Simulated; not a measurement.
The calculation's input:

```
crystal:
  periodic: [false, false, false]
  atoms:
    - symbol: O
      position_ang: [-0.647300, -1.552840, 0.739910]
    - symbol: Mo
      position_ang: [-0.060260, -0.144860, 0.068810]
    - symbol: Cl
      position_ang: [2.064980, -0.754570, 0.382320]
    - symbol: Cl
      position_ang: [-1.047850, -0.541190, -1.894310]
    - symbol: Cl
      position_ang: [0.775250, 1.861870, -0.884910]
    - symbol: Cl
      position_ang: [-1.084830, 1.131590, 1.588170]
basis:
  gaussian: {orbitals: def2-SVP}
total_charge: 0
hamiltonian: {xc: hf}
accuracy: high
output: {forces: true, orbitals: {seedname: orbitals}}
```

Command:

```sh
dft run input.yaml --threads 1 --pin off --max-ram 3480MiB --events-out events.jsonl --progress --plain --runs-dir runs
```

Geometry: PBE0-D4/def2-TZVP; core potentials replace the inner electrons of Mo.

Computed with isolated molecule in a Gaussian basis; Hartree-Fock.

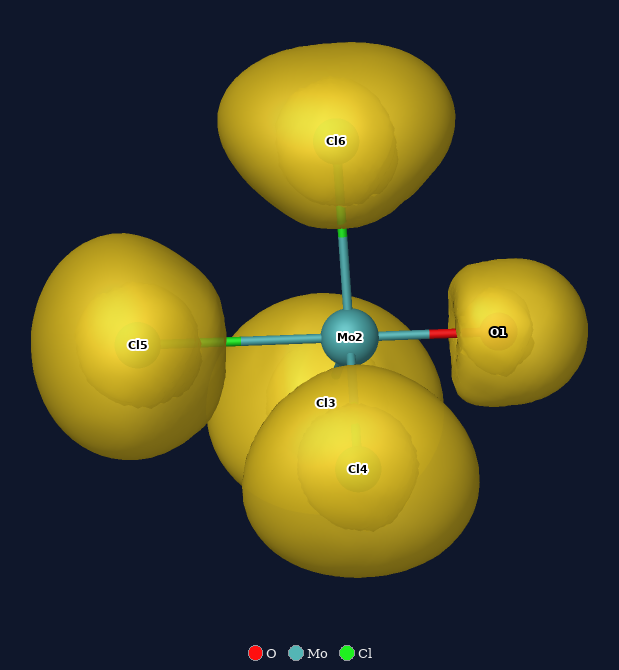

Cl4MoO. Isosurface of the electron localisation function at 0.75 (yellow), seen at a tilt. Only the valence region is drawn (cores and ρ < 0.01 e/Å³ removed).

> Describe the localisation domains.

At this value the surface marks out four regions wrapped around Cl (the valence shell of each) and one region wrapped around O (its valence shell).

Values along some short contacts:
Mo–O (1.67 Å): the ELF peaks at about 0.80 in the valence shell of O, 0.5 Å from its nucleus, and drops to about 0.35 between the two atoms. Mo–Cl (2.23 Å): the ELF peaks at about 0.85 in the valence shell of Cl, 0.8 Å from its nucleus, and is about 0.50 at the midpoint.

The run behind this (6 atoms in its input) needed 13 s (wall time) on one thread of Arm Neoverse V2. The host was shared with other jobs. The program was a development build.
